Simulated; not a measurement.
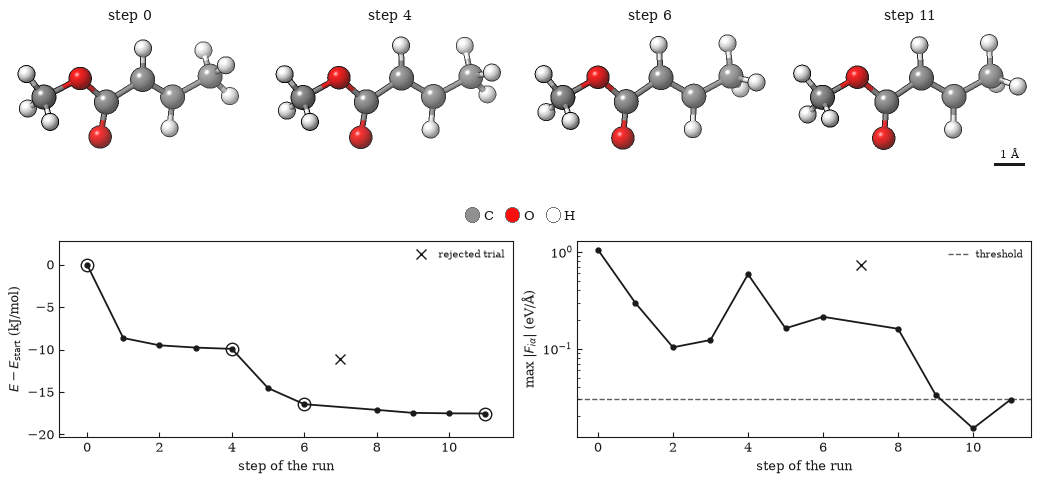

Frames of a relaxation of C$_{5}$H$_{8}$O$_{2}$ (coarse preliminary run), marked on the history of the run. A ball-and-stick model, seen at a tilt.

The start comes from a force field.

Theory: RKS PBE-D4/def2-SVP. Set-up: force threshold 0.03 eV/Å; at most 200 steps.

Question: Describe the path.

Answer: The energy falls by 17.5 kJ/mol in 10 accepted moves (11 points after the start). The largest force component goes from 1.1 to 0.03 eV/Å. The line search rejected the trial step at point 7 of the run, counted from 0. The atom that moves furthest after the best rigid fit is an H atom (0.88 Å). Largest moves by element: H 0.88 Å, O 0.30 Å, C 0.11 Å. Some distances before and after: C–H 1.086 → 1.113 Å, C–C 1.331 → 1.350 Å, C–O 1.346 → 1.363 Å, C–O 1.207 → 1.221 Å. Bond angles that change, for instance: H–C–H 108.7° → 105.7°, C–C–H 110.3° → 112.4°. Among other motions, groups turn about C–C by about 60°. From step 0 to 4: an H atom moves most (0.31 Å), energy −9.92 kJ/mol. From step 4 to 6: an H atom moves most (0.40 Å), energy −6.51 kJ/mol. From step 6 to 11: an H atom moves most (0.21 Å), energy −1.10 kJ/mol.

Cost: the run behind this (15 atoms in its input) needed 36 s of wall time on 2 threads of AMD EPYC 7R13. The command was `dft run in.yaml --threads 2 --pin off --events-out ev --progress --plain --max-ram 32768MiB --backend cpu`. The host was shared, and the program was a development build.
